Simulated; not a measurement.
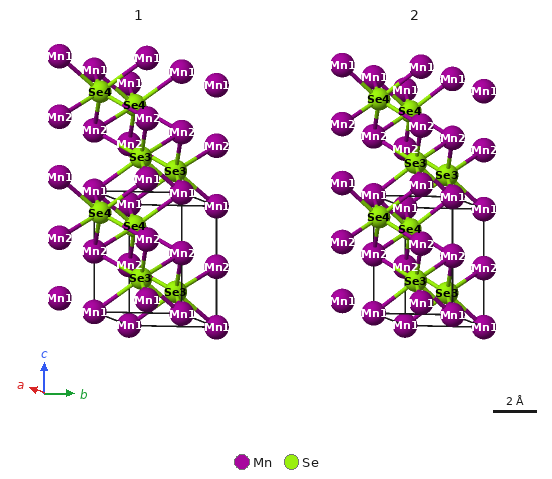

Two geometries of solid MnSe (built on the NiAs type), drawn at one scale. One is the start of a relaxation, the other its converged end. Style: ball-and-stick. Shown: the cell of the calculation, repeated 2 × 1 × 2 with one cell outlined, from a free direction.

Method: DFT PBEsol, scalar-relativistic, plane waves, PAW. (plane-wave cutoff 420 eV; k-point mesh 8 × 8 × 6; occupations gaussian; smearing width 0.05 eV; collinear spin; cell and atoms relaxed; force threshold 0.01 eV/Å; at most 60 steps)

Which of the two is the end point?

Answer. Structure 2 is the relaxed one. The atoms keep their places relative to the cell (all moves are under 0.005 Å). The volume changes by −20.9 %, with a = b 4.167 → 3.754 Å (−9.9 %), c 5.808 → 5.660 Å (−2.5 %). Some distances before and after: Mn1–Se3 2.810 → 2.588 Å. Bond angles that change, for instance: Mn1–Se3–Mn2 62.2° → 66.3°, Mn1–Se3–Mn1 95.7° → 93.0°, Se3–Mn1–Se4 84.3° → 87.0°. The space group stays P6_3/mmc (No. 194). Over 4 accepted moves (5 points after the start) the energy falls by 174 meV per atom. All forces vanish by symmetry, so only the cell relaxes. Pressure: −9.74 GPa at the start and −0.01 GPa at the end. The SCF was repeated once at an unchanged geometry on a basis and grid sized afresh for the cell, which shifted the energy by 0.9 meV per atom at most. The run may lie on a higher electronic state than the lowest, so the end point isn't shown to be the ground-state structure.

The PBEsol cell relaxation behind this (4 atoms in its input) took 65 s of wall time on 4 threads of Arm Neoverse N1. Launch command: `dft run input.yaml --threads 4 --pin off --max-ram 4096MiB --backend cpu --events-out ev --progress --plain --runs-dir out`. The host was shared, and the program was a development build.
